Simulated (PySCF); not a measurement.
```xyz
17
charge 0, multiplicity 1
C    -2.2577   -1.5613   -0.0877
O    -1.7691   -0.5818    0.7956
C    -0.5752    0.0108    0.5244
C    -0.1578    0.9839    1.4346
C     1.0389    1.6425    1.2447
C     1.8413    1.3500    0.1556
C     1.4267    0.3824   -0.7462
S     2.4745    0.0275   -2.1273
C     0.2237   -0.2897   -0.5719
H    -1.5834   -2.4220   -0.1480
H    -2.4205   -1.1533   -1.0909
H    -3.2117   -1.8828    0.3274
H    -0.7911    1.2021    2.2790
H     1.3537    2.3942    1.9521
H     2.7782    1.8614    0.0011
H     1.6984   -0.9138   -2.6628
H    -0.0758   -1.0380   -1.2897
```

Geometry: an end point of a reaction path computed with GFN2-xTB.

Describe the molecule in this file.

It has 17 atoms: 7 carbon, 8 hydrogen, 1 oxygen and 1 sulfur (C₇H₈OS). SMILES: `COc1cccc(S)c1`. Independent rings (smallest set): 1 of 6 members, 1 of them aromatic. Among its groups: ether, thiol. Coordination: 1 C tetrahedral; 1 O bent; 6 C trigonal planar; 1 S bent.

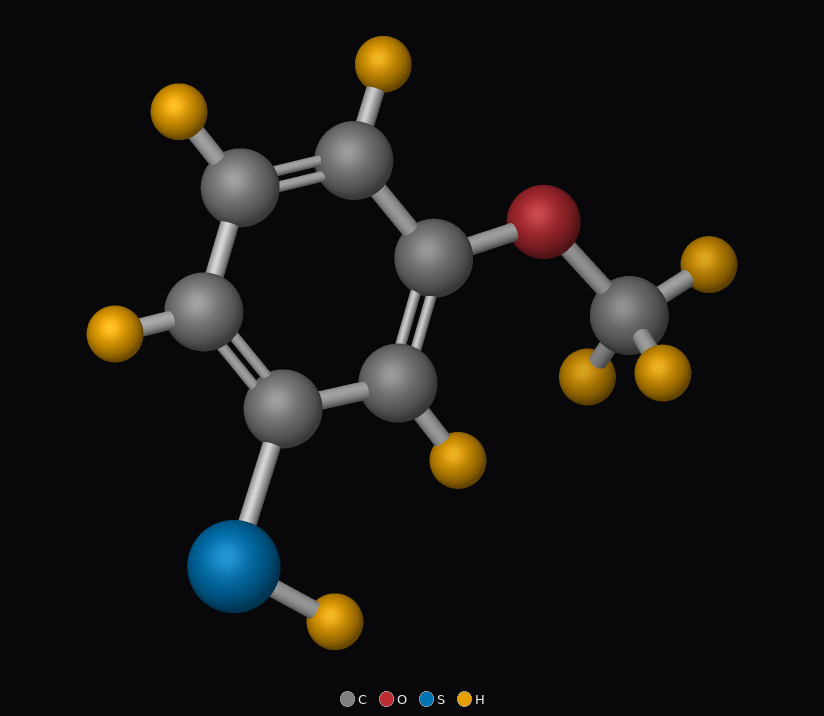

Cost: the PBE0/pcSseg-1 NMR shielding run behind this (17 atoms in its input) took 30 s (wall time) on one thread of Intel Xeon Platinum 8581C, with a peak memory of 0.92 GiB. The host was shared with other jobs, which can slow a run.
